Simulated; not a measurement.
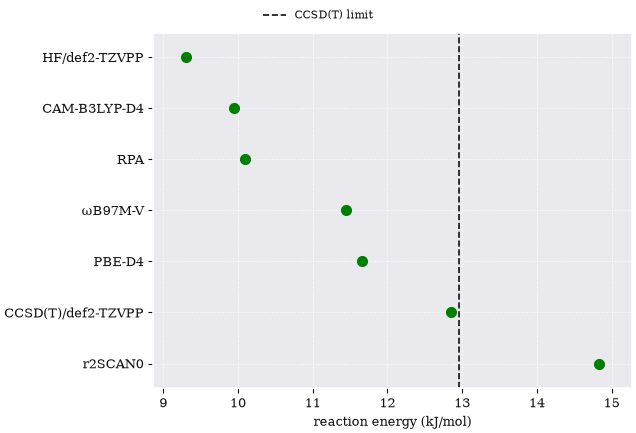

Electronic reaction energy of SiAsH₅ ([SiH3][AsH2]) + CH₄S (CS) → CH₅AsS (CS[AsH2]) + SiH₄ ([SiH4]) (SMILES in brackets) at several levels (functionals in def2-TZVPP unless a basis is named), isolated molecules at PBE0-D4 triple-zeta geometries, minima by their frequencies, no zero-point or thermal terms. The line is frozen-core CCSD(T) at the basis limit (MP2 extrapolated from triple and quadruple zeta, plus CCSD(T) less MP2 in a smaller set). RPA holds a correlation term that converges slowly with the basis, so part of the distance to the limit is basis error. No dispersion term is added to r2SCAN0. The distance of CCSD(T)/def2-TZVPP to the limit includes basis error.

> Which level comes closest to the line (CCSD(T) limit), and which misses most?

Closest CCSD(T)/def2-TZVPP (12.9 kJ/mol), against 13.0 kJ/mol; farthest HF/def2-TZVPP (9.3 kJ/mol).

> Give the values.

```csv
level,kJ/mol,less CCSD(T) limit
HF/def2-TZVPP,9.3,−3.6
CAM-B3LYP-D4,9.9,−3.0
RPA,10.1,−2.9
ωB97M-V,11.4,−1.5
PBE-D4,11.7,−1.3
CCSD(T)/def2-TZVPP,12.9,−0.1
r2SCAN0,14.8,1.9
CCSD(T) limit,13.0,0.0
```

Note: no scalar relativity up to krypton; outer-core shells are correlated without core-valence functions, which makes the correlated values less sure.
